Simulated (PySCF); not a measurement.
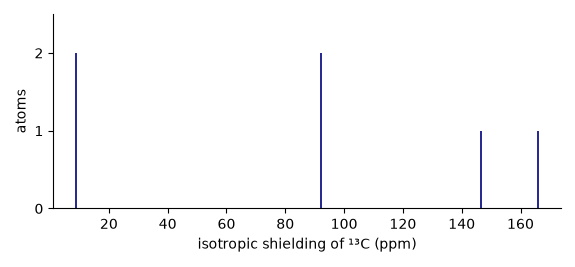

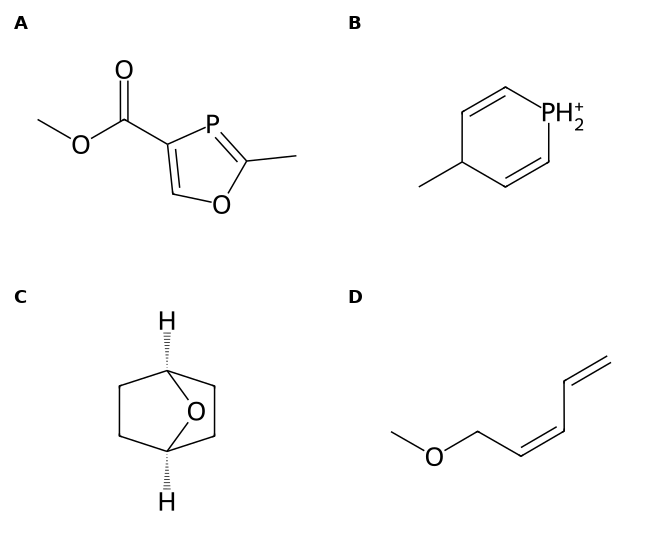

The sticks are computed shieldings of one of the molecules, for one fixed geometry (GFN2-xTB) with near-equal lines merged to their mean. Low shielding means a high chemical shift. Method: GIAO PBE0/pcSseg-1 NMR shielding, non-relativistic, gas phase (PySCF 2.14.0).

**Which molecule gives this pattern?**

B, `CC1C=C[PH2+]C=C1`. Its 6 C atoms give lines at 8.9 (2 atoms), 92.2 (2 atoms), 146.5, 165.8 ppm.

The geometry is semi-empirical. Around P such bond lengths and angles can be off by a tenth of an ångström or more and by several degrees, and values that hang on the shape move with them.

Cost: 4 timed runs behind this (PBE0/pcSseg-1 NMR shielding; inputs of 17 atoms) took 18 to 38 s of wall time each, on one thread (processor not recorded).
